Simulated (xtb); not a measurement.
**C2H3O (vinyloxy radical): GFN2-xTB**

Aim: the vertical electron affinity of C2H3O (vinyloxy radical) at GFN2-xTB, from 2 runs. 

Program for the calculation: xtb 6.7.1.

7 further runs of the same task are left out: 7 set aside as unsound or not needed.

## (1) The structure to begin with

C2H3O: 6 atoms, total charge 0, spin state doublet. As SMILES, `C=C[O]`. The shape is that of a PBE0-D4/def2-TZVP optimisation.

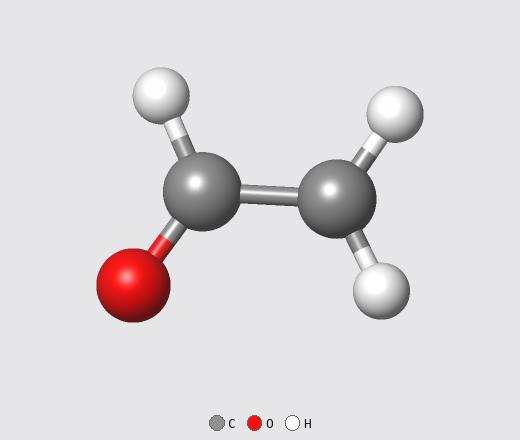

Viewed from a chosen angle; carbon grey, oxygen red, hydrogen white.

## (2) Energy and forces at GFN2-xTB

Input file detailed.inp:

```
$chrg 0
$spin 1
$end
```

Input file coord:

```
$coord angs
    -0.5356000     0.0558000    -0.4810000  C
     0.5312000    -0.0557000     0.4500000  C
     0.9849000    -1.1328000     0.8210000  O
    -0.9779000    -0.8448000    -0.8898000  H
    -0.9126000     1.0240000    -0.7876000  H
     0.9521000     0.8896000     0.8411000  H
$end
```

The run is started by

```console
xtb coord --grad --input detailed.inp --gfn 2 > coord.out
```

What it wrote, cut to the lines that bear on the results:

```text
* xtb version 6.7.1
[...]
          :  # basis functions                  15          :
[...]
          :  # electrons                        17          :
[...]
          :  Hamiltonian                  GFN2-xTB          :
[...]
          :  net charge                          0          :
          :  unpaired electrons                  1          :
[...]
   *** convergence criteria satisfied after 13 iterations ***
[...]
         ::                     SUMMARY                     ::
         :::::::::::::::::::::::::::::::::::::::::::::::::::::
         :: total energy              -9.770181513753 Eh    ::
         :: gradient norm              0.011613153630 Eh/a0 ::
         :: HOMO-LUMO gap              4.777253854164 eV    ::
         ::.................................................::
         :: SCC energy                -9.879856665045 Eh    ::
         :: -> isotropic ES            0.022424155630 Eh    ::
         :: -> anisotropic ES          0.000640513226 Eh    ::
         :: -> anisotropic XC          0.004980928465 Eh    ::
         :: -> dispersion             -0.001745873322 Eh    ::
         :: repulsion energy           0.109675151292 Eh    ::
         :: add. restraining           0.000000000000 Eh    ::
         :: total charge               0.000000000000 e     ::
         :::::::::::::::::::::::::::::::::::::::::::::::::::::
[...]
         9        1.0034           -0.4030732             -10.9682 (HOMO)
        10                         -0.2275124              -6.1909 (LUMO)
[...]
     #   Z          covCN         q      C6AA      α(0)
     1   6 C        2.832    -0.069    29.702     8.931
     2   6 C        2.758     0.197    23.803     7.989
     3   8 O        0.858    -0.329    20.315     6.043
     4   1 H        0.925     0.097     1.809     2.103
     5   1 H        0.925     0.078     1.995     2.209
     6   1 H        0.922     0.025     2.655     2.548
[...]
     #   Z sym  total        # sym  WBO       # sym  WBO       # sym  WBO
 ---------------------------------------------------------------------------
     1   6 C    3.479 --     2 C    1.299     5 H    0.980     4 H    0.973
                             3 O    0.221
     2   6 C    3.948 --     3 O    1.712     1 C    1.299     6 H    0.935
     3   8 O    1.990 --     2 C    1.712     1 C    0.221
     4   1 H    0.990 --     1 C    0.973
     5   1 H    0.994 --     1 C    0.980
     6   1 H    0.998 --     2 C    0.935
 ---------------------------------------------------------------------------
[...]
molecular dipole:
                 x           y           z       tot (Debye)
 q only:       -0.615       0.715      -0.521
   full:       -0.703       0.914      -0.593       3.294
molecular quadrupole (traceless):
[...]
          | TOTAL ENERGY               -9.770181513753 Eh   |
          | GRADIENT NORM               0.011613153630 Eh/α |
          | HOMO-LUMO GAP               4.777253854164 eV   |
           -------------------------------------------------
[...]
```

Standard error:

```text
normal termination of xtb
```

Wall time 0.038 s (1 thread of Intel Xeon Platinum 8488C (Sapphire Rapids), shared host).

## (3) The singlet anion, same level

Input file in.coord:

```
$coord angs
    -0.5356000     0.0558000    -0.4810000  C
     0.5312000    -0.0557000     0.4500000  C
     0.9849000    -1.1328000     0.8210000  O
    -0.9779000    -0.8448000    -0.8898000  H
    -0.9126000     1.0240000    -0.7876000  H
     0.9521000     0.8896000     0.8411000  H
$end
```

The run is started by

```console
xtb --chrg -1 -u 0 --json --grad -P 1 -- in.coord > in.out
```

What it wrote, cut to the lines that bear on the results:

```text
* xtb version 6.7.1
[...]
          :  # basis functions                  15          :
[...]
          :  # electrons                        18          :
[...]
          :  Hamiltonian                  GFN2-xTB          :
[...]
          :  net charge                         -1          :
          :  unpaired electrons                  0          :
[...]
   *** convergence criteria satisfied after 11 iterations ***
[...]
         ::                     SUMMARY                     ::
         :::::::::::::::::::::::::::::::::::::::::::::::::::::
         :: total energy             -10.013788110850 Eh    ::
         :: gradient norm              0.119821221321 Eh/a0 ::
         :: HOMO-LUMO gap              4.357836186742 eV    ::
         ::.................................................::
         :: SCC energy               -10.123463262141 Eh    ::
         :: -> isotropic ES            0.176569311191 Eh    ::
         :: -> anisotropic ES          0.009390078428 Eh    ::
         :: -> anisotropic XC          0.001025666133 Eh    ::
         :: -> dispersion             -0.002665078953 Eh    ::
         :: repulsion energy           0.109675151292 Eh    ::
         :: add. restraining           0.000000000000 Eh    ::
         :: total charge              -1.000000000000 e     ::
         :::::::::::::::::::::::::::::::::::::::::::::::::::::
[...]
         9        2.0000           -0.0857487              -2.3333 (HOMO)
        10                          0.0743989               2.0245 (LUMO)
[...]
     #   Z          covCN         q      C6AA      α(0)
     1   6 C        2.832    -0.238    34.397     9.611
     2   6 C        2.758     0.161    24.496     8.105
     3   8 O        0.858    -0.627    26.783     6.939
     4   1 H        0.925    -0.066     4.513     3.322
     5   1 H        0.925    -0.098     5.488     3.663
     6   1 H        0.922    -0.133     6.870     4.099
[...]
molecular dipole:
                 x           y           z       tot (Debye)
 q only:       -0.712       0.992      -0.573
   full:       -0.795       1.268      -0.640       4.136
molecular quadrupole (traceless):
[...]
          | TOTAL ENERGY              -10.013788110850 Eh   |
          | GRADIENT NORM               0.119821221321 Eh/α |
          | HOMO-LUMO GAP               4.357836186742 eV   |
           -------------------------------------------------
[...]
```

Standard error:

```text
normal termination of xtb
```

It took 0.038 s on 1 thread of Intel Xeon Platinum 8488C (Sapphire Rapids), shared host.

## (4) What came out

At GFN2-xTB:

| quantity | value |
| --- | --- |
| doublet C2H3O: total energy | -9.77018 Eh |
| doublet C2H3O: dipole moment | 3.29 D |
| doublet C2H3O: HOMO energy (partly filled) | -10.97 eV |
| doublet C2H3O: LUMO energy | -6.19 eV |
| doublet C2H3O: dispersion energy | -4.58 kJ/mol |
| doublet C2H3O: largest force on an atom | 0.362 eV/Å |
| doublet C2H3O: mean polarisability (D4 model) | 29.8 bohr³ |
| singlet anion: total energy | -10.01379 Eh |
| singlet anion: HOMO energy | -2.33 eV |
| singlet anion: LUMO energy | 2.02 eV |
| singlet anion: HOMO–LUMO gap | 4.36 eV |
| singlet anion: dispersion energy | -7.00 kJ/mol |
| singlet anion: largest force on an atom | 4.771 eV/Å |
| singlet anion: mean polarisability (D4 model) | 35.7 bohr³ |
| vertical electron affinity (to the singlet anion) | 6.629 eV |

In words: At fixed nuclei the extra electron is bound by 6.63 eV (153 kcal/mol). The largest force (doublet C2H3O) is 0.36 eV/Å: the shape isn't a stationary point for this species at this level. A minimal valence basis can't be trusted even for the sign of an electron affinity. No empirical shift is applied, and without it xTB methods put this difference several eV too high. Mulliken charges (singlet anion) run from -0.63 on O3 to +0.16 on C2.
